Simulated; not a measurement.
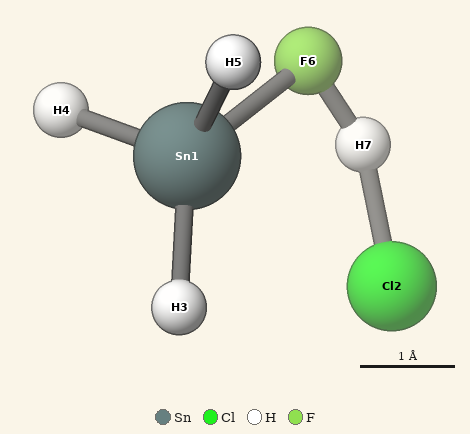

*The input geometry (ball-and-stick view, seen at a tilt; atoms are numbered from 1 in the order of the input). Sticks mark near contacts.*

# Molecular dynamics, with input and output: SnH4ClF (part 1 of 4)

System: SnH4ClF.
Method: RHF/def2-SVP.

It belongs to a series of runs on one base structure; here: dynamics from the highest image of the converged band. Figures and captions count atoms from 1; the log counts them from 0 in places.

**Log**
```
Engine: dft, x86_64-unknown-linux-gnu
Functional definition: HF
  exchange = exact_x
  correlation = 0
902 factors; integrals over basis functions are off by at most 3.6e-4 eV
mean field evaluation 1: about -21069.7414 eV, gradient 2.5e1 eV
mean field evaluation 2: about -21069.8164 eV, gradient 2.5e1 eV
mean field evaluation 4: about -21071.2850 eV, gradient 2.0e0 eV
mean field evaluation 8: about -21071.3022 eV, gradient 6.2e-5 eV
mean field -21071.30222781 eV, -774.3560742305 hartree, gradient 2.9e-5 eV, S^2 0.000000; 0 other end points of the search recorded, 0 dependent functions left out
the calculation of the forces begins
reference -21071.30222781 eV, -774.3560742305 hartree; 26, 26 occupied and 52, 52 virtual orbitals, 902 factors
md step     0: t =     0.00 fs  T =   100.0 K  F+E_penalty+E_count = -21071.30222781 eV  E_kin = 0.064630 eV  conserved = -21071.23759781 eV  (35 SCF iters)
these checks for a lower state are left out or cut short: starts, cluster_reference, orbital_swaps, neighbouring_geometries, increment
902 factors; integrals over basis functions are off by at most 3.5e-4 eV
mean field evaluation 16: about -21071.3016 eV, gradient 6.7e-4 eV
mean field -21071.30157408 eV, -774.3560502062 hartree, gradient 8.6e-5 eV, S^2 0.000000; 0 other end points of the search recorded, 0 dependent functions left out
the calculation of the forces begins
reference -21071.30157408 eV, -774.3560502062 hartree; 26, 26 occupied and 52, 52 virtual orbitals, 902 factors
md step     1: t =     0.50 fs  T =    99.0 K  F+E_penalty+E_count = -21071.30157408 eV  E_kin = 0.063987 eV  conserved = -21071.23758743 eV  (34 SCF iters)
[... from here on the SCF iterations and repeated set-up lines of each step are left out, up to the last step ...]
md step     2: t =     1.00 fs  T =    95.8 K  F+E_penalty+E_count = -21071.29948417 eV  E_kin = 0.061918 eV  conserved = -21071.23756615 eV  (34 SCF iters)
md step     3: t =     1.50 fs  T =    90.9 K  F+E_penalty+E_count = -21071.29628195 eV  E_kin = 0.058745 eV  conserved = -21071.23753702 eV  (34 SCF iters)
md step     4: t =     2.00 fs  T =    85.0 K  F+E_penalty+E_count = -21071.29241742 eV  E_kin = 0.054914 eV  conserved = -21071.23750391 eV  (34 SCF iters)
md step     5: t =     2.50 fs  T =    78.8 K  F+E_penalty+E_count = -21071.28840716 eV  E_kin = 0.050937 eV  conserved = -21071.23747066 eV  (34 SCF iters)
md step     6: t =     3.00 fs  T =    73.2 K  F+E_penalty+E_count = -21071.28477233 eV  E_kin = 0.047331 eV  conserved = -21071.23744088 eV  (34 SCF iters)
md step     7: t =     3.50 fs  T =    69.0 K  F+E_penalty+E_count = -21071.28198144 eV  E_kin = 0.044563 eV  conserved = -21071.23741796 eV  (36 SCF iters)
md step     8: t =     4.00 fs  T =    66.5 K  F+E_penalty+E_count = -21071.28040127 eV  E_kin = 0.042998 eV  conserved = -21071.23740313 eV  (36 SCF iters)
md step     9: t =     4.50 fs  T =    66.3 K  F+E_penalty+E_count = -21071.28026590 eV  E_kin = 0.042868 eV  conserved = -21071.23739799 eV  (36 SCF iters)
md step    10: t =     5.00 fs  T =    68.5 K  F+E_penalty+E_count = -21071.28165722 eV  E_kin = 0.044255 eV  conserved = -21071.23740269 eV  (36 SCF iters)
md step    11: t =     5.50 fs  T =    72.9 K  F+E_penalty+E_count = -21071.28450398 eV  E_kin = 0.047088 eV  conserved = -21071.23741647 eV  (36 SCF iters)
md step    12: t =     6.00 fs  T =    79.2 K  F+E_penalty+E_count = -21071.28859588 eV  E_kin = 0.051158 eV  conserved = -21071.23743788 eV  (36 SCF iters)
md step    13: t =     6.50 fs  T =    86.9 K  F+E_penalty+E_count = -21071.29360994 eV  E_kin = 0.056145 eV  conserved = -21071.23746471 eV  (36 SCF iters)
md step    14: t =     7.00 fs  T =    95.4 K  F+E_penalty+E_count = -21071.29914676 eV  E_kin = 0.061652 eV  conserved = -21071.23749489 eV  (36 SCF iters)
md step    15: t =     7.50 fs  T =   104.0 K  F+E_penalty+E_count = -21071.30476962 eV  E_kin = 0.067243 eV  conserved = -21071.23752642 eV  (36 SCF iters)
md step    16: t =     8.00 fs  T =   112.2 K  F+E_penalty+E_count = -21071.31004155 eV  E_kin = 0.072484 eV  conserved = -21071.23755725 eV  (36 SCF iters)
md step    17: t =     8.50 fs  T =   119.1 K  F+E_penalty+E_count = -21071.31455777 eV  E_kin = 0.076971 eV  conserved = -21071.23758638 eV  (36 SCF iters)
md step    18: t =     9.00 fs  T =   124.3 K  F+E_penalty+E_count = -21071.31796914 eV  E_kin = 0.080357 eV  conserved = -21071.23761261 eV  (37 SCF iters)
md step    19: t =     9.50 fs  T =   127.4 K  F+E_penalty+E_count = -21071.32000459 eV  E_kin = 0.082371 eV  conserved = -21071.23763399 eV  (56 SCF iters)
md step    20: t =    10.00 fs  T =   128.2 K  F+E_penalty+E_count = -21071.32050360 eV  E_kin = 0.082857 eV  conserved = -21071.23764657 eV  (36 SCF iters)
md step    21: t =    10.50 fs  T =   126.6 K  F+E_penalty+E_count = -21071.31947477 eV  E_kin = 0.081831 eV  conserved = -21071.23764381 eV  (37 SCF iters)
md step    22: t =    11.00 fs  T =   123.1 K  F+E_penalty+E_count = -21071.31718855 eV  E_kin = 0.079571 eV  conserved = -21071.23761736 eV  (37 SCF iters)
md step    23: t =    11.50 fs  T =   118.7 K  F+E_penalty+E_count = -21071.31428820 eV  E_kin = 0.076728 eV  conserved = -21071.23756043 eV  (37 SCF iters)
md step    24: t =    12.00 fs  T =   115.1 K  F+E_penalty+E_count = -21071.31186423 eV  E_kin = 0.074389 eV  conserved = -21071.23747500 eV  (37 SCF iters)
md step    25: t =    12.50 fs  T =   114.5 K  F+E_penalty+E_count = -21071.31140005 eV  E_kin = 0.074023 eV  conserved = -21071.23737675 eV  (37 SCF iters)
md step    26: t =    13.00 fs  T =   119.5 K  F+E_penalty+E_count = -21071.31451213 eV  E_kin = 0.077216 eV  conserved = -21071.23729566 eV  (37 SCF iters)
md step    27: t =    13.50 fs  T =   131.9 K  F+E_penalty+E_count = -21071.32248799 eV  E_kin = 0.085221 eV  conserved = -21071.23726685 eV  (37 SCF iters)
md step    28: t =    14.00 fs  T =   152.3 K  F+E_penalty+E_count = -21071.33576338 eV  E_kin = 0.098449 eV  conserved = -21071.23731391 eV  (37 SCF iters)
md step    29: t =    14.50 fs  T =   179.7 K  F+E_penalty+E_count = -21071.35358182 eV  E_kin = 0.116147 eV  conserved = -21071.23743502 eV  (37 SCF iters)
md step    30: t =    15.00 fs  T =   211.1 K  F+E_penalty+E_count = -21071.37404175 eV  E_kin = 0.136442 eV  conserved = -21071.23759987 eV  (36 SCF iters)
md step    31: t =    15.50 fs  T =   242.6 K  F+E_penalty+E_count = -21071.39456315 eV  E_kin = 0.156801 eV  conserved = -21071.23776263 eV  (36 SCF iters)
md step    32: t =    16.00 fs  T =   270.3 K  F+E_penalty+E_count = -21071.41259005 eV  E_kin = 0.174709 eV  conserved = -21071.23788059 eV  (37 SCF iters)
md step    33: t =    16.50 fs  T =   291.4 K  F+E_penalty+E_count = -21071.42625165 eV  E_kin = 0.188323 eV  conserved = -21071.23792827 eV  (36 SCF iters)
md step    34: t =    17.00 fs  T =   304.6 K  F+E_penalty+E_count = -21071.43476612 eV  E_kin = 0.196864 eV  conserved = -21071.23790169 eV  (37 SCF iters)
md step    35: t =    17.50 fs  T =   310.5 K  F+E_penalty+E_count = -21071.43851862 eV  E_kin = 0.200705 eV  conserved = -21071.23781365 eV  (37 SCF iters)
md step    36: t =    18.00 fs  T =   311.3 K  F+E_penalty+E_count = -21071.43887414 eV  E_kin = 0.201188 eV  conserved = -21071.23768606 eV  (37 SCF iters)
md step    37: t =    18.50 fs  T =   309.9 K  F+E_penalty+E_count = -21071.43783930 eV  E_kin = 0.200296 eV  conserved = -21071.23754323 eV  (37 SCF iters)
md step    38: t =    19.00 fs  T =   309.9 K  F+E_penalty+E_count = -21071.43767561 eV  E_kin = 0.200267 eV  conserved = -21071.23740841 eV  (37 SCF iters)
md step    39: t =    19.50 fs  T =   314.4 K  F+E_penalty+E_count = -21071.44052568 eV  E_kin = 0.203224 eV  conserved = -21071.23730211 eV  (37 SCF iters)
md step    40: t =    20.00 fs  T =   326.2 K  F+E_penalty+E_count = -21071.44807944 eV  E_kin = 0.210837 eV  conserved = -21071.23724225 eV  (37 SCF iters)
md step    41: t =    20.50 fs  T =   346.7 K  F+E_penalty+E_count = -21071.46132815 eV  E_kin = 0.224043 eV  conserved = -21071.23728472 eV  (37 SCF iters)
md step    42: t =    21.00 fs  T =   375.7 K  F+E_penalty+E_count = -21071.48016634 eV  E_kin = 0.242808 eV  conserved = -21071.23735815 eV  (37 SCF iters)
md step    43: t =    21.50 fs  T =   411.5 K  F+E_penalty+E_count = -21071.50348913 eV  E_kin = 0.265983 eV  conserved = -21071.23750585 eV  (37 SCF iters)
md step    44: t =    22.00 fs  T =   450.7 K  F+E_penalty+E_count = -21071.52902371 eV  E_kin = 0.291309 eV  conserved = -21071.23771511 eV  (37 SCF iters)
md step    45: t =    22.50 fs  T =   488.4 K  F+E_penalty+E_count = -21071.55360086 eV  E_kin = 0.315649 eV  conserved = -21071.23795155 eV  (37 SCF iters)
md step    46: t =    23.00 fs  T =   519.2 K  F+E_penalty+E_count = -21071.57371935 eV  E_kin = 0.335563 eV  conserved = -21071.23815609 eV  (37 SCF iters)
md step    47: t =    23.50 fs  T =   538.8 K  F+E_penalty+E_count = -21071.58647318 eV  E_kin = 0.348220 eV  conserved = -21071.23825359 eV  (37 SCF iters)
md step    48: t =    24.00 fs  T =   545.4 K  F+E_penalty+E_count = -21071.59068669 eV  E_kin = 0.352506 eV  conserved = -21071.23818027 eV  (37 SCF iters)
md step    49: t =    24.50 fs  T =   541.4 K  F+E_penalty+E_count = -21071.58787248 eV  E_kin = 0.349898 eV  conserved = -21071.23797411 eV  (37 SCF iters)
md step    50: t =    25.00 fs  T =   533.0 K  F+E_penalty+E_count = -21071.58208589 eV  E_kin = 0.344464 eV  conserved = -21071.23762161 eV  (57 SCF iters)
md step    51: t =    25.50 fs  T =   528.5 K  F+E_penalty+E_count = -21071.57891734 eV  E_kin = 0.341593 eV  conserved = -21071.23732459 eV  (37 SCF iters)
md step    52: t =    26.00 fs  T =   534.9 K  F+E_penalty+E_count = -21071.58295572 eV  E_kin = 0.345723 eV  conserved = -21071.23723294 eV  (37 SCF iters)
md step    53: t =    26.50 fs  T =   554.3 K  F+E_penalty+E_count = -21071.59560998 eV  E_kin = 0.358216 eV  conserved = -21071.23739422 eV  (36 SCF iters)
md step    54: t =    27.00 fs  T =   582.8 K  F+E_penalty+E_count = -21071.61441507 eV  E_kin = 0.376694 eV  conserved = -21071.23772072 eV  (37 SCF iters)
md step    55: t =    27.50 fs  T =   613.2 K  F+E_penalty+E_count = -21071.63433721 eV  E_kin = 0.396286 eV  conserved = -21071.23805145 eV  (37 SCF iters)
md step    56: t =    28.00 fs  T =   637.4 K  F+E_penalty+E_count = -21071.65019184 eV  E_kin = 0.411940 eV  conserved = -21071.23825149 eV  (37 SCF iters)
md step    57: t =    28.50 fs  T =   650.6 K  F+E_penalty+E_count = -21071.65872651 eV  E_kin = 0.420456 eV  conserved = -21071.23827041 eV  (37 SCF iters)
md step    58: t =    29.00 fs  T =   651.9 K  F+E_penalty+E_count = -21071.65946689 eV  E_kin = 0.421329 eV  conserved = -21071.23813744 eV  (36 SCF iters)
md step    59: t =    29.50 fs  T =   644.3 K  F+E_penalty+E_count = -21071.65434282 eV  E_kin = 0.416421 eV  conserved = -21071.23792227 eV  (37 SCF iters)
md step    60: t =    30.00 fs  T =   632.8 K  F+E_penalty+E_count = -21071.64664873 eV  E_kin = 0.408952 eV  conserved = -21071.23769697 eV  (37 SCF iters)
md step    61: t =    30.50 fs  T =   622.6 K  F+E_penalty+E_count = -21071.63990927 eV  E_kin = 0.402392 eV  conserved = -21071.23751767 eV  (37 SCF iters)
md step    62: t =    31.00 fs  T =   618.2 K  F+E_penalty+E_count = -21071.63696909 eV  E_kin = 0.399550 eV  conserved = -21071.23741935 eV  (37 SCF iters)
md step    63: t =    31.50 fs  T =   622.0 K  F+E_penalty+E_count = -21071.63940220 eV  E_kin = 0.401983 eV  conserved = -21071.23741942 eV  (36 SCF iters)
md step    64: t =    32.00 fs  T =   633.9 K  F+E_penalty+E_count = -21071.64721415 eV  E_kin = 0.409694 eV  conserved = -21071.23752043 eV  (37 SCF iters)
md step    65: t =    32.50 fs  T =   651.5 K  F+E_penalty+E_count = -21071.65880427 eV  E_kin = 0.421095 eV  conserved = -21071.23770917 eV  (37 SCF iters)
md step    66: t =    33.00 fs  T =   670.4 K  F+E_penalty+E_count = -21071.67120180 eV  E_kin = 0.433250 eV  conserved = -21071.23795216 eV  (37 SCF iters)
md step    67: t =    33.50 fs  T =   684.6 K  F+E_penalty+E_count = -21071.68063721 eV  E_kin = 0.442447 eV  conserved = -21071.23819059 eV  (36 SCF iters)
md step    68: t =    34.00 fs  T =   688.8 K  F+E_penalty+E_count = -21071.68350346 eV  E_kin = 0.445160 eV  conserved = -21071.23834305 eV  (36 SCF iters)
md step    69: t =    34.50 fs  T =   679.7 K  F+E_penalty+E_count = -21071.67763489 eV  E_kin = 0.439309 eV  conserved = -21071.23832602 eV  (37 SCF iters)
md step    70: t =    35.00 fs  T =   658.3 K  F+E_penalty+E_count = -21071.66355753 eV  E_kin = 0.425460 eV  conserved = -21071.23809723 eV  (36 SCF iters)
md step    71: t =    35.50 fs  T =   630.3 K  F+E_penalty+E_count = -21071.64504619 eV  E_kin = 0.407340 eV  conserved = -21071.23770598 eV  (37 SCF iters)
md step    72: t =    36.00 fs  T =   604.9 K  F+E_penalty+E_count = -21071.62827213 eV  E_kin = 0.390966 eV  conserved = -21071.23730662 eV  (36 SCF iters)
md step    73: t =    36.50 fs  T =   591.5 K  F+E_penalty+E_count = -21071.61941271 eV  E_kin = 0.382319 eV  conserved = -21071.23709397 eV  (36 SCF iters)
md step    74: t =    37.00 fs  T =   595.0 K  F+E_penalty+E_count = -21071.62172486 eV  E_kin = 0.384542 eV  conserved = -21071.23718265 eV  (36 SCF iters)
md step    75: t =    37.50 fs  T =   613.2 K  F+E_penalty+E_count = -21071.63384779 eV  E_kin = 0.396323 eV  conserved = -21071.23752495 eV  (36 SCF iters)
md step    76: t =    38.00 fs  T =   638.4 K  F+E_penalty+E_count = -21071.65051089 eV  E_kin = 0.412566 eV  conserved = -21071.23794476 eV  (36 SCF iters)
md step    77: t =    38.50 fs  T =   660.5 K  F+E_penalty+E_count = -21071.66516215 eV  E_kin = 0.426907 eV  conserved = -21071.23825483 eV  (36 SCF iters)
md step    78: t =    39.00 fs  T =   672.2 K  F+E_penalty+E_count = -21071.67282295 eV  E_kin = 0.434468 eV  conserved = -21071.23835486 eV  (36 SCF iters)
md step    79: t =    39.50 fs  T =   670.7 K  F+E_penalty+E_count = -21071.67169982 eV  E_kin = 0.433449 eV  conserved = -21071.23825061 eV  (36 SCF iters)
md step    80: t =    40.00 fs  T =   657.9 K  F+E_penalty+E_count = -21071.66319793 eV  E_kin = 0.425184 eV  conserved = -21071.23801422 eV  (37 SCF iters)
md step    81: t =    40.50 fs  T =   639.2 K  F+E_penalty+E_count = -21071.65087268 eV  E_kin = 0.413138 eV  conserved = -21071.23773422 eV  (36 SCF iters)
md step    82: t =    41.00 fs  T =   621.3 K  F+E_penalty+E_count = -21071.63906156 eV  E_kin = 0.401577 eV  conserved = -21071.23748449 eV  (58 SCF iters)
md step    83: t =    41.50 fs  T =   610.2 K  F+E_penalty+E_count = -21071.63169412 eV  E_kin = 0.394379 eV  conserved = -21071.23731482 eV  (37 SCF iters)
md step    84: t =    42.00 fs  T =   609.9 K  F+E_penalty+E_count = -21071.63146300 eV  E_kin = 0.394210 eV  conserved = -21071.23725273 eV  (37 SCF iters)
md step    85: t =    42.50 fs  T =   622.1 K  F+E_penalty+E_count = -21071.63936352 eV  E_kin = 0.402045 eV  conserved = -21071.23731805 eV  (36 SCF iters)
md step    86: t =    43.00 fs  T =   645.2 K  F+E_penalty+E_count = -21071.65449086 eV  E_kin = 0.417008 eV  conserved = -21071.23748304 eV  (37 SCF iters)
md step    87: t =    43.50 fs  T =   675.4 K  F+E_penalty+E_count = -21071.67423959 eV  E_kin = 0.436510 eV  conserved = -21071.23772970 eV  (36 SCF iters)
md step    88: t =    44.00 fs  T =   706.7 K  F+E_penalty+E_count = -21071.69475174 eV  E_kin = 0.456748 eV  conserved = -21071.23800326 eV  (37 SCF iters)
md step    89: t =    44.50 fs  T =   732.8 K  F+E_penalty+E_count = -21071.71183289 eV  E_kin = 0.473610 eV  conserved = -21071.23822255 eV  (37 SCF iters)
md step    90: t =    45.00 fs  T =   748.8 K  F+E_penalty+E_count = -21071.72224432 eV  E_kin = 0.483949 eV  conserved = -21071.23829573 eV  (37 SCF iters)
md step    91: t =    45.50 fs  T =   753.4 K  F+E_penalty+E_count = -21071.72510009 eV  E_kin = 0.486940 eV  conserved = -21071.23816044 eV  (37 SCF iters)
md step    92: t =    46.00 fs  T =   750.3 K  F+E_penalty+E_count = -21071.72274309 eV  E_kin = 0.484905 eV  conserved = -21071.23783765 eV  (36 SCF iters)
md step    93: t =    46.50 fs  T =   747.1 K  F+E_penalty+E_count = -21071.72031859 eV  E_kin = 0.482860 eV  conserved = -21071.23745905 eV  (37 SCF iters)
md step    94: t =    47.00 fs  T =   752.7 K  F+E_penalty+E_count = -21071.72370567 eV  E_kin = 0.486486 eV  conserved = -21071.23722010 eV  (37 SCF iters)
md step    95: t =    47.50 fs  T =   772.6 K  F+E_penalty+E_count = -21071.73656424 eV  E_kin = 0.499302 eV  conserved = -21071.23726231 eV  (37 SCF iters)
md step    96: t =    48.00 fs  T =   805.6 K  F+E_penalty+E_count = -21071.75823338 eV  E_kin = 0.520662 eV  conserved = -21071.23757154 eV  (36 SCF iters)
md step    97: t =    48.50 fs  T =   844.7 K  F+E_penalty+E_count = -21071.78394150 eV  E_kin = 0.545954 eV  conserved = -21071.23798725 eV  (37 SCF iters)
md step    98: t =    49.00 fs  T =   880.2 K  F+E_penalty+E_count = -21071.80719811 eV  E_kin = 0.568885 eV  conserved = -21071.23831331 eV  (37 SCF iters)
md step    99: t =    49.50 fs  T =   904.1 K  F+E_penalty+E_count = -21071.82276876 eV  E_kin = 0.584339 eV  conserved = -21071.23843020 eV  (37 SCF iters)
md step   100: t =    50.00 fs  T =   913.3 K  F+E_penalty+E_count = -21071.82856988 eV  E_kin = 0.590239 eV  conserved = -21071.23833066 eV  (37 SCF iters)
md step   101: t =    50.50 fs  T =   909.5 K  F+E_penalty+E_count = -21071.82588896 eV  E_kin = 0.587804 eV  conserved = -21071.23808531 eV  (36 SCF iters)
md step   102: t =    51.00 fs  T =   898.3 K  F+E_penalty+E_count = -21071.81837270 eV  E_kin = 0.580584 eV  conserved = -21071.23778920 eV  (37 SCF iters)
md step   103: t =    51.50 fs  T =   886.7 K  F+E_penalty+E_count = -21071.81056943 eV  E_kin = 0.573045 eV  conserved = -21071.23752465 eV  (37 SCF iters)
md step   104: t =    52.00 fs  T =   880.8 K  F+E_penalty+E_count = -21071.80658158 eV  E_kin = 0.569265 eV  conserved = -21071.23731618 eV  (27 SCF iters)
md step   105: t =    52.50 fs  T =   885.0 K  F+E_penalty+E_count = -21071.80926410 eV  E_kin = 0.572007 eV  conserved = -21071.23725693 eV  (26 SCF iters)
md step   106: t =    53.00 fs  T =   900.8 K  F+E_penalty+E_count = -21071.81951986 eV  E_kin = 0.582195 eV  conserved = -21071.23732442 eV  (27 SCF iters)
md step   107: t =    53.50 fs  T =   926.4 K  F+E_penalty+E_count = -21071.83626832 eV  E_kin = 0.598759 eV  conserved = -21071.23750892 eV  (26 SCF iters)
md step   108: t =    54.00 fs  T =   957.5 K  F+E_penalty+E_count = -21071.85658280 eV  E_kin = 0.618803 eV  conserved = -21071.23777972 eV  (37 SCF iters)
md step   109: t =    54.50 fs  T =   987.4 K  F+E_penalty+E_count = -21071.87621535 eV  E_kin = 0.638135 eV  conserved = -21071.23808076 eV  (37 SCF iters)
md step   110: t =    55.00 fs  T =  1009.1 K  F+E_penalty+E_count = -21071.89053030 eV  E_kin = 0.652201 eV  conserved = -21071.23832887 eV  (37 SCF iters)
md step   111: t =    55.50 fs  T =  1017.2 K  F+E_penalty+E_count = -21071.89583141 eV  E_kin = 0.657403 eV  conserved = -21071.23842829 eV  (37 SCF iters)
md step   112: t =    56.00 fs  T =  1009.6 K  F+E_penalty+E_count = -21071.89083389 eV  E_kin = 0.652526 eV  conserved = -21071.23830750 eV  (38 SCF iters)
md step   113: t =    56.50 fs  T =   989.8 K  F+E_penalty+E_count = -21071.87768748 eV  E_kin = 0.639723 eV  conserved = -21071.23796480 eV  (37 SCF iters)
md step   114: t =    57.00 fs  T =   965.9 K  F+E_penalty+E_count = -21071.86179910 eV  E_kin = 0.624263 eV  conserved = -21071.23753565 eV  (37 SCF iters)
```

Cost: the run behind this (7 atoms in its input) took 6.5 min (wall time) on one thread of Intel Xeon Platinum 8375C (Ice Lake), with a peak memory of 0.19 GiB. Command: `dft run input.yaml --threads 1 --pin off --max-ram 2048MiB --backend cpu --events-out ev --progress --plain --runs-dir out`. The host was shared, so the time is rough. The program was a development build.
